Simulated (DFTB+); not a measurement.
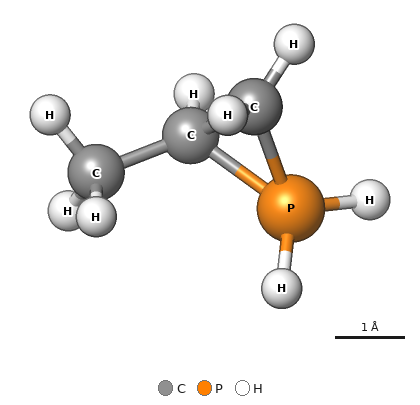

**Figure 1.** The structure as given in the input (ball-and-stick view, seen at a tilt).

Excited-state calculation, with input and output: C$_{3}$H$_{8}$P (charge +1)

- system: C$_{3}$H$_{8}$P, charge +1, SMILES CC1C[PH2+]1
- method: DFTB2, R-SCC (DFTB+ 25.1)

The geometry comes from this level: GFN2-xTB.

**The input (dftb_in.hsd)**
```
# DFTB2 excited states
Geometry {
  TypeNames {
    "C" "P" "H"
  }
  TypesAndCoordinates [Angstrom] {
    1 -0.245710 1.333190 0.745380
    1 -0.559800 -0.040950 0.218010
    1 -0.114120 -0.429800 -1.192350
    2 0.766370 -1.286450 0.122010
    3 -0.976460 2.036120 0.347770
    3 -0.310910 1.365500 1.830280
    3 0.743660 1.668840 0.438840
    3 -1.520510 -0.434780 0.543310
    3 -0.803650 -1.001910 -1.803770
    3 0.433200 0.318150 -1.756870
    3 0.518650 -2.628700 0.226640
    3 2.069290 -0.899200 0.280760
  }
}
Hamiltonian = DFTB {
  SCC = Yes
  SlaterKosterFiles = Type2FileNames {
    Prefix = "slakos/"
    Separator = ""
    Suffix = ".spl"
    LowerCaseTypeName = Yes
  }
  MaxAngularMomentum {
    C = "p"
    P = "d"
    H = "s"
  }
  Charge = 1
  SCCTolerance = 1e-08
}
ExcitedState {
  Casida {
    NrOfExcitations = 6
    Symmetry = Singlet
    Diagonaliser = Stratmann {}
  }
}
Options {
  WriteResultsTag = Yes
}
InputVersion = 25.1
```

Hardware: 1 thread of AMD EPYC (Zen 5), 32 GiB of memory available, shared host.

Run as:
```bash
dftb+ > dftb.out
```

**Log**
```
|  DFTB+ development version (commit: a23bfb2)

Reading input file 'dftb_in.hsd'
Parser version: 14

--------------------------------------------------------------------------------
Reading SK-files:
./slakos/cc.spl
./slakos/cp.spl
./slakos/ch.spl
./slakos/pp.spl
./slakos/ph.spl
./slakos/hh.spl
Done.

Processed input in HSD format written to 'dftb_pin.hsd'

Starting initialization...
--------------------------------------------------------------------------------
WARNING!
-> Dipole printed for a charged system : origin dependent quantity
OpenMP threads:              1
Chosen random seed:          206166145
Current stacksize:           unlimited
Mode:                        Static calculation
Self consistent charges:     Yes
SCC-tolerance:                 0.100000E-07
Max. scc iterations:                    100
Shell resolved Hubbard:      No
Spin polarisation:           No
Nr. of up electrons:            12.000000
Nr. of down electrons:          12.000000
Periodic boundaries:         No
Electronic solver:           Relatively robust
Casida solver:               Stratmann, SubSpace:   20
Mixer:                       Broyden mixer
Mixing parameter:                  0.200000
Nr. of chrg. vec. in memory:            100
Max. SCC-cycles:                        100
Electronic temperature:              0.100000E-07 H      0.272114E-06 eV
Initial charges:             Set automatically (system chrg:   0.100E+01)
Included shells:             C:  s, p
                             P:  s, p, d
                             H:  s
Extra options:
                             Mulliken analysis

--------------------------------------------------------------------------------

***  Geometry step: 0

 iSCC Total electronic   Diff electronic      SCC error
    1   -0.97068438E+01    0.00000000E+00    0.55674624E+00
    2   -0.97441775E+01   -0.97068438E+01    0.36328764E+00
    3   -0.97589477E+01   -0.37333688E-01    0.10782995E+00
    4   -0.97593500E+01   -0.14770248E-01    0.23124966E-01
    5   -0.97593748E+01   -0.40224446E-03    0.74720803E-02
    6   -0.97593772E+01   -0.24828621E-04    0.62483898E-03
    7   -0.97593773E+01   -0.24313069E-05    0.26528055E-03
    8   -0.97593773E+01   -0.29905573E-07    0.99850638E-04
    9   -0.97593773E+01   -0.18182241E-07    0.74280619E-05
   10   -0.97593773E+01   -0.90999208E-09    0.33896563E-05
   11   -0.97593773E+01   -0.43840487E-11    0.47572146E-06
   12   -0.97593773E+01   -0.12523316E-11    0.43506708E-07
   13   -0.97593773E+01   -0.23092639E-13    0.76228774E-08

>> Stratmann diagonalisation of response matrix
   Total dimension of A+B:    204 inital subspace:    120
   Iteration  Subspace dimension
        1             126
        2             138
>> Stratmann converged

Total Energy:                       -9.6261318937 H         -261.9404 eV
Extrapolated to 0K:                 -9.6261318937 H         -261.9404 eV
Total Mermin free energy:           -9.6261318937 H         -261.9404 eV
Force related energy:               -9.6261318937 H         -261.9404 eV

--------------------------------------------------------------------------------
--------------------------------------------------------------------------------
SCC                                    +       0.00 ( 24.3%)       0.01 ( 51.7%)
Post-SCC processing                    +       0.01 ( 71.9%)       0.01 ( 44.8%)
--------------------------------------------------------------------------------
Missing                                +       0.00 (  3.8%)       0.00 (  3.4%)
Total                                  =       0.02 (100.0%)       0.03 (100.0%)
--------------------------------------------------------------------------------
```

**File detailed.out**
```
Fermi distribution function

Calculation with static geometry

********************************************************************************
 iSCC Total electronic   Diff electronic      SCC error
   13   -0.97593773E+01   -0.23092639E-13    0.76228774E-08
********************************************************************************

 Total charge:     1.00000000

 Atomic gross charges (e)
 Atom           Charge
    1      -0.18408374
    2       0.00146764
    3      -0.15467488
    4       0.32065260
    5       0.12348159
    6       0.10858562
    7       0.09059244
    8       0.13184236
    9       0.14901431
   10       0.14816133
   11       0.13381861
   12       0.13114212

Nr. of electrons (up):     24.00000000
Atom populations (up)
 Atom       Population
    1       4.18408374
    2       3.99853236
    3       4.15467488
    4       4.67934740
    5       0.87651841
    6       0.89141438
    7       0.90940756
    8       0.86815764
    9       0.85098569
   10       0.85183867
   11       0.86618139
   12       0.86885788

l-shell populations (up)
 Atom Sh.   l       Population
    1   1   0       1.25743746
    1   2   1       2.92664628
    2   1   0       1.24769765
    2   2   1       2.75083471
    3   1   0       1.27950145
    3   2   1       2.87517343
    4   1   0       1.44957343
    4   2   1       3.10473059
    4   3   2       0.12504338
    5   1   0       0.87651841
    6   1   0       0.89141438
    7   1   0       0.90940756
    8   1   0       0.86815764
    9   1   0       0.85098569
   10   1   0       0.85183867
   11   1   0       0.86618139
   12   1   0       0.86885788

Orbital populations (up)
 Atom Sh.   l   m       Population  Label
    1   1   0   0       1.25743746  s
    1   2   1  -1       0.90780589  p_y
    1   2   1   0       1.00955642  p_z
    1   2   1   1       1.00928397  p_x
    2   1   0   0       1.24769765  s
    2   2   1  -1       0.89497443  p_y
    2   2   1   0       0.95993109  p_z
    2   2   1   1       0.89592919  p_x
    3   1   0   0       1.27950145  s
    3   2   1  -1       0.99968385  p_y
    3   2   1   0       0.87563025  p_z
    3   2   1   1       0.99985933  p_x
    4   1   0   0       1.44957343  s
    4   2   1  -1       0.93299942  p_y
    4   2   1   0       1.23145551  p_z
    4   2   1   1       0.94027567  p_x
    4   3   2  -2      -0.01742975  d_xy
    4   3   2  -1       0.02946685  d_yz
    4   3   2   0       0.04280665  d_z2
    4   3   2   1       0.03344472  d_xz
    4   3   2   2       0.03675491  d_x2-y2
    5   1   0   0       0.87651841  s
    6   1   0   0       0.89141438  s
    7   1   0   0       0.90940756  s
    8   1   0   0       0.86815764  s
    9   1   0   0       0.85098569  s
   10   1   0   0       0.85183867  s
   11   1   0   0       0.86618139  s
   12   1   0   0       0.86885788  s

Fermi level:                        -0.4094310978 H          -11.1412 eV
Band energy:                       -15.0732081390 H         -410.1629 eV
TS:                                  0.0000000000 H            0.0000 eV
Band free energy (E-TS):           -15.0732081390 H         -410.1629 eV
Extrapolated E(0K):                -15.0732081390 H         -410.1629 eV
Input / Output electrons (q):     24.0000000000     24.0000000000

Energy H0:                          -9.8721267364 H         -268.6342 eV
Energy SCC:                          0.1127494382 H            3.0681 eV
Total Electronic energy:            -9.7593772982 H         -265.5662 eV
Repulsive energy:                    0.1332454045 H            3.6258 eV
Total energy:                       -9.6261318937 H         -261.9404 eV
Extrapolated to 0:                  -9.6261318937 H         -261.9404 eV
Total Mermin free energy:           -9.6261318937 H         -261.9404 eV
Force related energy:               -9.6261318937 H         -261.9404 eV

Non-constrained calculation

SCC converged

Warning: dipole moment is not defined absolutely!
Dipole moment:    0.57744556   -1.26573373   -0.04197163 au
Dipole moment:    1.46772033   -3.21717450   -0.10668125 Debye
```

**File band.out**
```
 KPT            1  SPIN            1  KWEIGHT    1.0000000000000000
     1    -24.9890  2.00000
     2    -21.8873  2.00000
     3    -20.4575  2.00000
     4    -18.8463  2.00000
     5    -16.7889  2.00000
     6    -16.0852  2.00000
     7    -15.2716  2.00000
     8    -15.0177  2.00000
     9    -14.5710  2.00000
    10    -14.2264  2.00000
    11    -13.6404  2.00000
    12    -13.3002  2.00000
    13     -8.9821  0.00000
    14     -7.6370  0.00000
    15     -6.9226  0.00000
    16     -6.6168  0.00000
    17     -6.1206  0.00000
    18     -0.2844  0.00000
    19      2.0598  0.00000
    20      3.0484  0.00000
    21      4.2642  0.00000
    22      4.9965  0.00000
    23      5.8416  0.00000
    24      6.4742  0.00000
    25      7.3388  0.00000
    26     10.7291  0.00000
    27     11.1483  0.00000
    28     13.0018  0.00000
    29     15.3589  0.00000
```

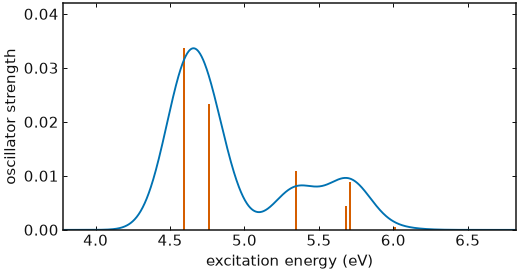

**Figure 2.** Computed excitations as sticks (degenerate states added up, dark ones marked on the axis), with a Gaussian envelope of 0.35 eV full width at half maximum, scaled to the tallest. Of the 6 states the lowest lies at 4.59 eV (f = 0.034); the strongest line is at 4.59 eV, or 270 nm (f = 0.034).

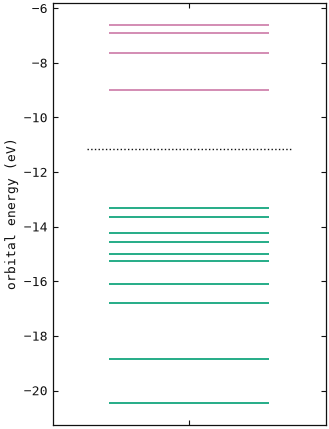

**Figure 3.** Orbital energies near the frontier; the dotted line parts filled from empty levels, and levels within 0.02 eV of each other stand side by side. Highest filled −13.30 eV, lowest empty −8.98 eV, 4.32 eV apart.

**Key numbers**

```csv
quantity,value
outcome,converged
Mermin free energy,−9.626132 hartree
basis functions,29
HOMO,−13.30 eV
LUMO,−8.98 eV
lowest excitation,4.59 eV
peak memory,0.072 GiB
```

**Notes**

Settings chosen away from the usual ones: roots.

Cost: the DFTB+ run behind this (12 atoms in its input) needed 0.06 s on one thread of AMD EPYC 9R45 (Zen 5). The machine was shared, so the time is rough.
